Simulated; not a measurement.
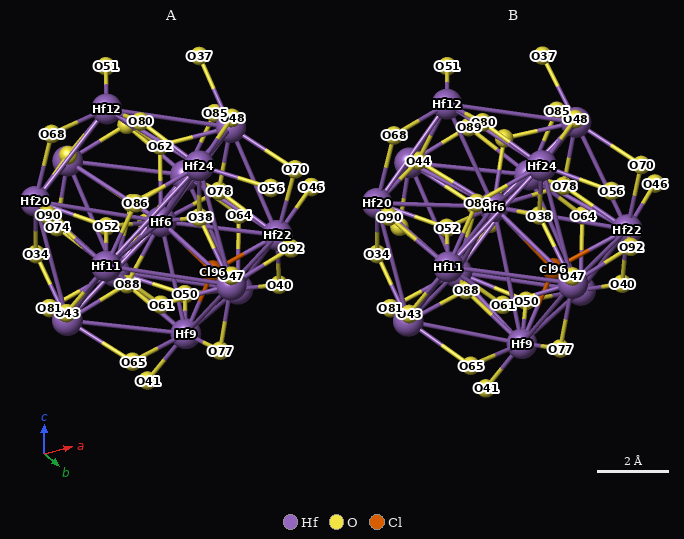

Two geometries of a defect cell of composition Hf₃₂O₆₃Cl (cell charge +1), drawn at one scale. One is the start of a relaxation, the other its converged end. A ball-and-stick model of the atoms within 5.0 Å of the atom that moves most (axes of the cell of the calculation (origin shifted)), seen from a free direction.

Computed with DFT, PBEsol, PAW, plane waves. Settings: plane-wave cutoff 420 eV; k-point mesh 1 × 1 × 1; mesh shifted by (0.25, 0.25, 0.25); no spin polarisation; atoms relaxed in a fixed cell; force threshold 0.03 eV/Å; at most 80 steps.

Which geometry has the lower energy?

Answer. Structure B is the relaxed one. Over 6 geometry steps the energy falls by 6.294 eV per cell of the calculation. Largest force component: 8.6 eV/Å at the start, 0.019 eV/Å at the end. A Hf atom moves most: 0.51 Å along [−1 −3 3]. By element the largest moves are Hf 0.51 Å, O 0.28 Å, Cl 0.24 Å. The cell doesn't change. Some distances before and after: Hf–Hf 3.388 → 4.125 Å, Hf–O 3.266 → 2.540 Å, Hf–Hf 3.430 → 3.987 Å, Hf–O 2.196 → 2.708 Å. Bond angles that change, for instance: Hf–O–Hf 129.0° → 111.4°, Hf–O–Hf 105.3° → 120.2°, Hf–O–Hf 105.1° → 119.3°.

Limits of the set-up: the cell is charged, on a uniform background, and energies carry no finite-size correction.

Timing: the PBEsol relaxation behind this (96 atoms in its input) took 7.7 s of wall time on one NVIDIA GB200 GPU, with 8 threads of Arm Neoverse V2. The command was `dft run in.yaml --threads 8 --pin off --max-ram 118750MiB --runs-dir r --events-out ev --progress --plain --backend cuda --devices 0, --max-vram 170GiB`. The host was shared, so the time is rough. The program was a development build.
